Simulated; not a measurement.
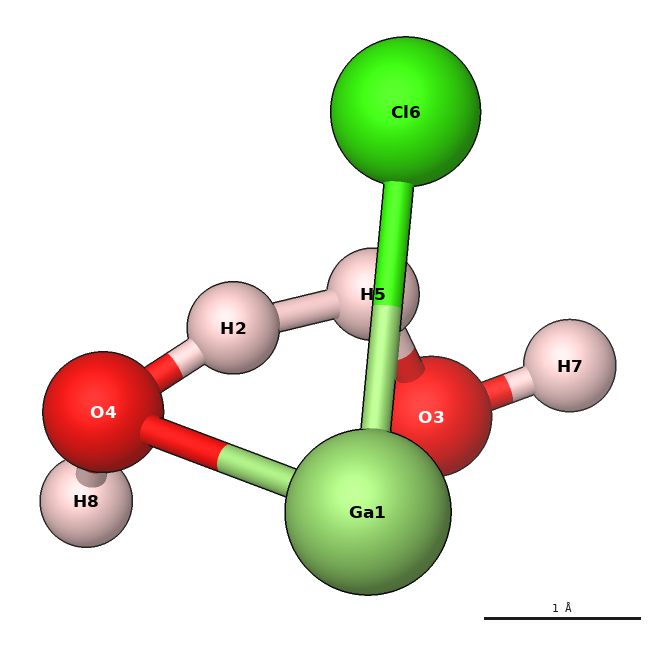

(Drawn from a calculation with the program.)

The view is orthographic, and the bar gives the scale. Geometry: start.

Write Cartesian coordinates in Å in the frame of the picture: x to the right, y up, z towards the viewer, origin at the mean of the atomic positions.

```xyz
8
ClGaH4O2
Ga   0.30  -0.93   1.47
H   -0.56   0.26   0.07
O    0.71  -0.31  -0.91
O   -1.40  -0.28   0.29
H    0.33   0.47  -0.31
Cl   0.54   1.64   0.99
H    1.59   0.01  -1.11
H   -1.51  -0.86  -0.49
```

Run time: the PBE0-D4/def2-SVP run behind this (8 atoms in its input) took 92 s (wall time) on 4 threads of Intel Xeon at 2.7 GHz. The host was shared, so the time is rough. The program was a development build.
